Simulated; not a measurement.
# What AlAs (model cell, started as CsCl type) distorts into, part 3 of 3

Which phase does AlAs (model cell, started as CsCl type) fall into along its unstable mode, and how much energy does it gain?

DFT PBE, scalar-relativistic, plane waves, PAW; PAW set soft_1.

So far. Step 5 (Energy along the mode, all amplitudes (two of the runs …): The lowest of the steps tried is the last one, at 0.6 Å, 175 meV/atom below the parent; the bottom of the well need not coincide with a step. Step 7 (The new phase in its own primitive cell): The largest force component left is 0.37 meV/Å and the pressure is 0.003 GPa, within the tolerances set. The cell now holds 27.23 Å³/atom. The relaxed cell has a = 4.033, c = 6.696 Å (conventional setting).

The structure was built from a prototype and need not be the compound's stable phase.

## (8) Modes of the new phase, k-mesh 6×6×4, occupations fixed

A relaxed structure may still be a saddle point, so its zone-centre modes are computed. The response to a homogeneous field gives the Born charges and the dielectric tensor, and its change with displacement the Raman tensors.

Input file input.yaml:

```yaml
crystal:
  lattice:
    - [4.0331227105, 0.0, 0.0]
    - [0.0, 4.0331227105, 0.0]
    - [0.0, 0.0, 6.6959188819]
  atoms:
    - { symbol: Al, position: [0.5, 0.5, 0.0] }
    - { symbol: Al, position: [0.0, 0.0, 0.0] }
    - { symbol: As, position: [0.0, 0.5, 0.2317060241] }
    - { symbol: As, position: [0.5, 0.0, 0.7682939759] }
kpoints:
  mp_grid: { grid: [6, 6, 4] }
hamiltonian:
  xc: pbe
  pseudopotentials: { kind: paw, paw: { folder: soft_1 } }
scf:
  occupations: { method: fixed }
output:
  eigenvalues: true
phonons:
  method: dfpt
  dielectric: true
  rigid_motions: translations
  raman: true
```

Run with:

```
dft run input.yaml --threads 4 --pin off --max-ram 10240MiB --backend cpu --events-out ev --progress --plain --runs-dir out
```

Numbers of over 12 decimals in the logs are rounded to 6 here.

The log of the run:

```text
[...]
Crystal: 4 atoms, lattice volume = 108.916 Å³
Basis set: ecut = 420 eV, 2135 PW (Γ), exchange–correlation on 60×60×90 points (8 copies of the dense FFT grid, shifted against one another)
Bands: 22, of which v1, the nominal top of the filled ones, is band 18 counted from 1 (17 counted from 0)
Symmetry: 16 space group operations
k-points: 56 of 144 (irreducible under 2 space group operations, time reversal used)
[...]
SCF iter   1: F=—  HF=-10788.881435 eV  |F-HF|=—  |Δ(HF+E_count)|=         —  Δρ=2.98e-2  dr2=1.98e0  ethr=3.10e-3  ⟨swp⟩=4.9  Hψ=5046  notcnv=0  defer=105
[...]
SCF iter  11: F=-10788.371037 eV  HF=-10788.371037 eV  |F-HF|=1.82e-11  |Δ(HF+E_count)|=  3.93e-10  Δρ=5.17e-8  dr2=2.56e-12  ethr=1.00e-12  ⟨swp⟩=9.4  Hψ=6872  notcnv=0
SCF 1 converged in 11 iterations: F = -10788.371037 eV  dr2 = 2.56e-12
[...]
DFPT response loops at Γ: preconditioner auto → none (the input reference at scf.mixing.eps_inf says where Resta's filter doesn't serve); β = 0.50; Broyden in place of MSR1
── the response to a field inside a basis, on 12×12×8 k-points: an SCF that follows is theirs, and a resumed run solves both again ──
Bands: 19, of which v1, the nominal top of the filled ones, is band 18 counted from 1 (17 counted from 0)
k-points: 84
[...]
Eigensolver: Dense (84 Hₖ)
SCF iter   1: F=—  HF=-10788.375725 eV  |F-HF|=—  |Δ(HF+E_count)|=         —  Δρ=1.72e-4  dr2=4.65e-5  ethr=1.00e-1
[...]
SCF iter   7: F=-10788.375716 eV  HF=-10788.375716 eV  |F-HF|=1.02e-10  |Δ(HF+E_count)|=   2.05e-9  Δρ=2.50e-7  dr2=6.40e-11  ethr=3.07e-12
SCF 1 converged in 7 iterations: F = -10788.375716 eV  dr2 = 6.40e-11
[...]
WARN: field response: ε∞ stands inside a basis, on 12×12×8 points; the force constants stand on the 6×6×4 k-mesh, whose period is 9.86 times the interband length at k = (0.0000, 0.0000, 0.0000), direct gap 0.709 eV, under 14: take them and everything formed from them as unconverged, and compare with a denser kpoints.mp_grid
SCF converged after 11 iterations
Free energy (F): -10788.371037 eV
[...]
Internal energy: -10788.371037 eV  (E = F + TS)
E sigma→0 (E₀):  -10788.371037 eV
Fermi energy:    4.147001 eV
[...]
--- Band table (eV; the first three rows and the last of 56) ---
  k-point 0: bands = [... 14 lower, 1.7138, 3.7760, 4.1470, 4.1470, 4.8562, 5.6944, 6.7087, 8.1975]
  k-point 1: bands = [... 14 lower, 1.7325, 3.2662, 4.0842, 4.0842, 4.8720, 5.6727, 7.4300, 8.1174]
  k-point 2: bands = [... 14 lower, 1.7518, 2.7812, 4.0223, 4.0223, 4.8882, 5.7197, 8.0403, 8.0565]
  k-point 55: bands = [... 14 lower, 1.6408, 1.6408, 1.6491, 1.6491, 7.0184, 7.0184, 8.1591, 8.1591]
--- Phonons (Γ-DFPT): 4 representative perturbations + reference, on 56 of 144 k-points (Σ response iterations 13) ---
  k mesh reduced under 2 symmetry operations, with k and −k counted as one. Each operation leaves every solved perturbation unchanged. A smaller set is not considered because the run solves the response to a homogeneous field
  ASR residual: 4.087e-5 → 0.000e0 eV/Å²; symmetrization residual: 2.136e-6 eV/Å²
  ASR residual per site (eV/Å²): 5.60e-6 5.60e-6 4.09e-5 4.09e-5
  Γ frequencies (cm⁻¹): 0.00 0.00 0.00 111.09 111.09 183.04 235.94 246.10 246.10 342.75 342.75 385.26
  ε∞ (high-frequency dielectric tensor):
        9.028822     0.000000     0.000000
        0.000000     9.028822     0.000000
        0.000000     0.000000     4.284185
  ε⁰ (static dielectric tensor: ions relaxed, cell fixed):
       14.090150    -0.000000     0.000000
       -0.000000    14.090150    -0.000000
        0.000000    -0.000000     4.287896
  ε⁰ − ε∞ (ionic part):
        5.061328    -0.000000     0.000000
       -0.000000     5.061328    -0.000000
        0.000000    -0.000000     0.003711
  softest optical mode at Γ: 111.09 cm⁻¹; the repairs (sum rule, projections) moved no ω² at Γ by more than (0.64 cm⁻¹)²
  Born effective charges Z* (e; rows j = field, columns β = displacement):
    site 0:
         2.59418   -0.00000    0.00000
        -0.00000    2.59418    0.00000
         0.00000   -0.00000    0.10997
    site 1:
         2.59418   -0.00000   -0.00000
        -0.00000    2.59418    0.00000
         0.00000    0.00000    0.10997
    site 2:
        -2.59418    0.00000    0.00000
         0.00000   -2.59418   -0.00000
        -0.00000    0.00000   -0.10997
    site 3:
        -2.59418    0.00000   -0.00000
         0.00000   -2.59418    0.00000
         0.00000    0.00000   -0.10997
  Z* charge neutrality: 1.398e-3 e pre-enforcement
  solved inside a basis spanned on kpoints, on 12×12×8 k-points transformed towards the longest dipole: ε∞ is read to err by 2.8e-2, Z* by 1.6e-2 e (field_mesh: kpoints solves on kpoints); Z* is corrected for what the basis lacks
  Raman tensors (in the event stream and the table raman_tensors.tsv): an entry may err by 5.3e0 Å², one of the second-order susceptibility by 1.6e-18 pm/V (basis, points and sum rule); their sum over the sites missed zero by 5.329e-15 Å² ahead of its enforcement
  optical modes at Γ without the LO–TO term, one row a degenerate level:
      ω (cm⁻¹)  modes    IR ((D/Å)²/amu)  static Raman (Å⁴/amu)  depolarisation
        111.09      2             0.0000                38.3493           0.750
        183.04      1             0.0000               398.8864           0.017
        235.94      1             0.0000                41.9348           0.750
        246.10      2            31.3066                 0.0000               —
        342.75      2             0.0000                 0.0668           0.750
        385.26      1             0.0281                 0.0000               —
  optical modes at Γ + LO–TO along q̂ = [1.0000, 0.0000, 0.0000]:
      ω (cm⁻¹)  modes    IR ((D/Å)²/amu)  static Raman (Å⁴/amu)  depolarisation
        111.09      2             0.0000                38.3493           0.750
        183.04      1             0.0000               398.8864           0.017
        235.94      1             0.0000                41.9348           0.750
        246.10      1            15.6533                 0.0000               —
        307.43      1            15.6533                 0.0000               —
        342.75      2             0.0000                 0.0668           0.750
        385.26      1             0.0281                 0.0000               —
  optical modes at Γ + LO–TO along q̂ = [0.0000, 1.0000, 0.0000]:
      ω (cm⁻¹)  modes    IR ((D/Å)²/amu)  static Raman (Å⁴/amu)  depolarisation
        111.09      2             0.0000                38.3493           0.750
        183.04      1             0.0000               398.8864           0.017
        235.94      1             0.0000                41.9348           0.750
        246.10      1            15.6533                 0.0000               —
        307.43      1            15.6533                 0.0000               —
        342.75      2             0.0000                 0.0668           0.750
        385.26      1             0.0281                 0.0000               —
  optical modes at Γ + LO–TO along q̂ = [0.0000, 0.0000, 1.0000]:
      ω (cm⁻¹)  modes    IR ((D/Å)²/amu)  static Raman (Å⁴/amu)  depolarisation
        111.09      2             0.0000                38.3493           0.750
        183.04      1             0.0000               398.8864           0.017
        235.94      1             0.0000                41.9348           0.750
        246.10      2            31.3066                 0.0000               —
        342.75      2             0.0000                 0.0668           0.750
        385.42      1             0.0281                 0.0000               —
```

Wall time 2.9 min (4 threads of Intel Xeon Platinum 8488C (Sapphire Rapids), shared host); peak memory 1.8 GiB.

This step gave:

| Quantity | Value |
| --- | --- |
| sum-rule residual before enforcement | 4.09e-5 eV/Å² |
| miss of the charge sum rule | 0.001398 e |
| estimated error of the dielectric tensor | 0.02841 |
| estimated error of the Born charges | 0.01595 e |
| point group | 4/mmm |
| highest optical mode at the zone centre (no LO-TO term) | 385.3 cm⁻¹ |
| lowest optical zone-centre mode | 111.1 cm⁻¹ |
| mean high-frequency dielectric constant | 7.447 |
| largest Born charge (third of the trace) | 1.766 e |
| mean static dielectric constant | 10.82 |
| top of the zone-centre spectrum with the field | 385.4 cm⁻¹ |

Patterns of degenerate modes are one choice out of their space. The modes at Γ (shares of kinetic energy by element, %):

```csv
mode,frequency (cm⁻¹),symmetry,Al %,As %
1,0.0,acoustic,26,74
2,0.0,acoustic,26,74
3,0.0,acoustic,26,74
4,111.1,Eg,4,96
5,111.1,Eg,4,96
6,183.0,A1g,0,100
7,235.9,B1g,100,0
8,246.1,Eu,74,26
9,246.1,Eu,74,26
10,342.8,Eg,96,4
11,342.8,Eg,96,4
12,385.3,A2u,74,26
```

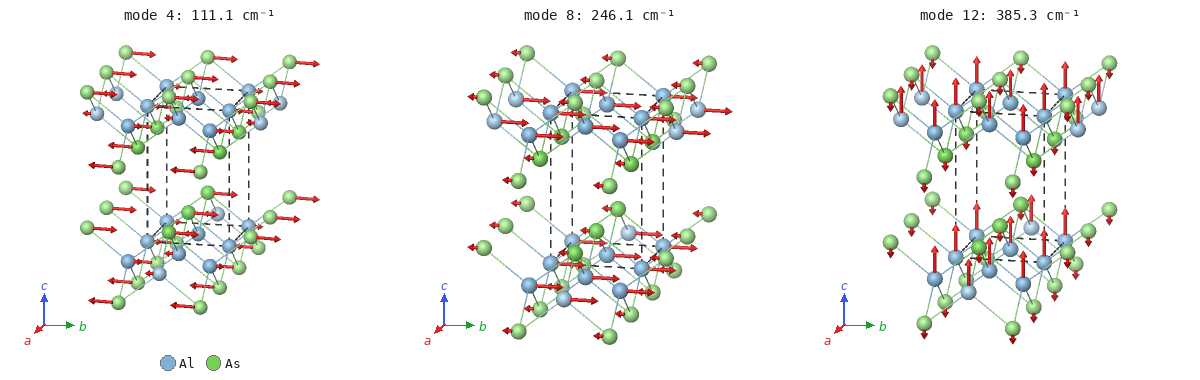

Displacement patterns of modes 4, 8 and 12 at Γ; arrows are exaggerated. 2×1×1 cells are drawn. Some periodic images of atoms are drawn too.

Optical modes at the zone centre, without and with the macroscopic field of the longitudinal modes; each column is sorted by frequency, so a row need not hold one and the same mode. Modes with and without the field, by row:

```csv
rank among optical modes,no field (cm⁻¹),"q along (1, 0, 0) (cm⁻¹)","q along (0, 0, 1) (cm⁻¹)"
1,111.1,111.1,111.1
2,111.1,111.1,111.1
3,183,183,183
4,235.9,235.9,235.9
5,246.1,246.1,246.1
6,246.1,307.4,246.1
7,342.8,342.8,342.8
8,342.8,342.8,342.8
9,385.3,385.3,385.4
```

Born charge (rows field, columns displacement) (e), principal values of the symmetric part by kind of site:

```csv
atom,atoms with these values,low,middle,high,mean
Al1,2,0.11,2.59,2.59,1.77
As3,2,-2.59,-2.59,-0.11,-1.77
```

In full for Al1:

```
2.59 0.00 0.00
0.00 2.59 0.00
0.00 0.00 0.11
```

High-frequency dielectric tensor:

```
9.03 0.00 0.00
0.00 9.03 0.00
0.00 0.00 4.28
```

Static dielectric tensor (ions relaxed, fixed cell):

```
14.09  0.00  0.00
 0.00 14.09  0.00
 0.00  0.00  4.29
```

Transverse modes. Lines of the infrared spectrum (strongest = 100):

```csv
position (cm⁻¹),label,relative intensity
111,Eg,0.0
183,A1g,0.0
236,B1g,0.0
246,Eu,100
343,Eg,0.0
385,A2u,0.1
```

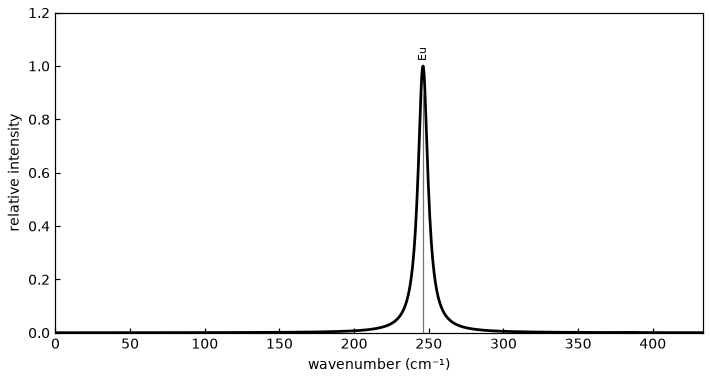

The infrared spectrum, broadened with Lorentzians of width 8 cm⁻¹; bars mark the lines.

Activity x (w_L - w)^4 (n + 1)/w, 532 nm, 300 K; the tensors are static ones, while 532 nm light lies above the computed direct gap, where resonance would change the heights; modes without the macroscopic field alone. Lines of the Raman spectrum (strongest = 100):

```csv
position (cm⁻¹),label,relative intensity
111,Eg,23
183,A1g,100
236,B1g,7.0
246,Eu,0.0
343,Eg,0.0
385,A2u,0.0
```

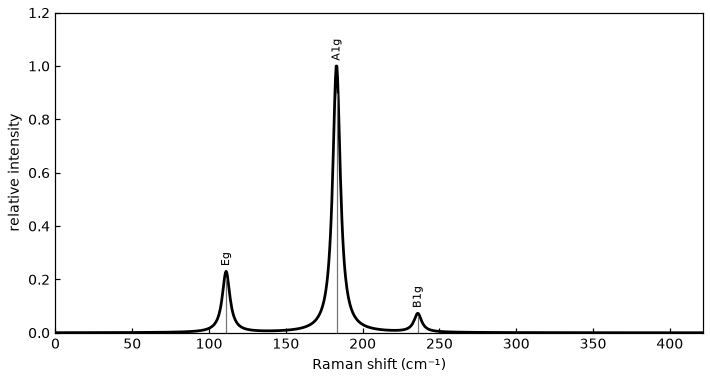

The Raman spectrum, broadened with Lorentzians of width 6 cm⁻¹; bars mark the lines.

Before it was imposed, the acoustic sum rule was missed by 4.1e-5 eV/Å² and the charge sum rule by 0.0014 e. Small misses are needed for a sound result but don't prove that mesh and cutoff are converged. The lowest optical mode is real, 111 cm⁻¹.

The log warns of the k mesh: “the force constants stand on the 6×6×4 k-mesh, whose period is 9.86 times the interband length at k = (0.0000, 0.0000, 0.0000), direct gap 0.709 eV, under 14: take them and everything formed from them as unconverged”.

## (9) Results

```
unstable mode of the parent                                                      : q = (0, -0.5, -0.5), 159i cm⁻¹
depth at the lowest point sampled                                                : 175 meV/atom
largest atomic shift at that point                                               : 0.6 Å
space group reached (within 0.01 Å)                                              : P4/nmm
energy gained over the parent (first relaxation, on the mesh of the frozen mode) : 408 meV/atom
volume per atom, phase reached                                                   : 27.2 Å³
gap on the k-mesh, phase reached                                                 : 0.709 eV
lowest optical zone-centre mode, phase reached                                   : 111 cm⁻¹
highest optical mode at the zone centre (no LO-TO term), phase reached           : 385 cm⁻¹
```

**Reading.** Along this mode the structure falls into P4/nmm, 408 meV/atom below the parent. At the parent's cell the well is 174.9 meV/atom deep on the steps tried, with its lowest point at a shift of 0.6 Å. That is the last step tried, so the steps alone don't bracket the bottom of the well. Relaxing atoms and cell changes the gain by +233.06 meV/atom against the lowest step (energies at zero smearing). The new phase has no imaginary mode at the zone centre of its cell; other wavevectors were not checked. Of the 2 patterns followed to their end from this parent, this one reaches the lowest energy. Each path keeps the symmetry of its pattern, so a lower phase may lie along a pattern not tried. With the field response the log warns that the k mesh is coarse for the force constants too, so the frequencies may not be converged. With no gap, or one that is small against the smearing, the frequencies hang on the k mesh and the smearing, most of all near Kohn anomalies. The volume moved by more than a tenth on the k mesh of the start, so the energy gain is rough. The starting cell was built on a prototype and not taken from a measurement, so the phase need not exist.

[Logs are printed without paths, hosts, clocks, repeated set-up lines and the standing remarks that a program may print on its own settings, such as how far it seeks lower states.]

[Hosts, paths, dates, database ids (printed as entryN), source tags and the programs' standing remarks are cut or masked in the printed files.]
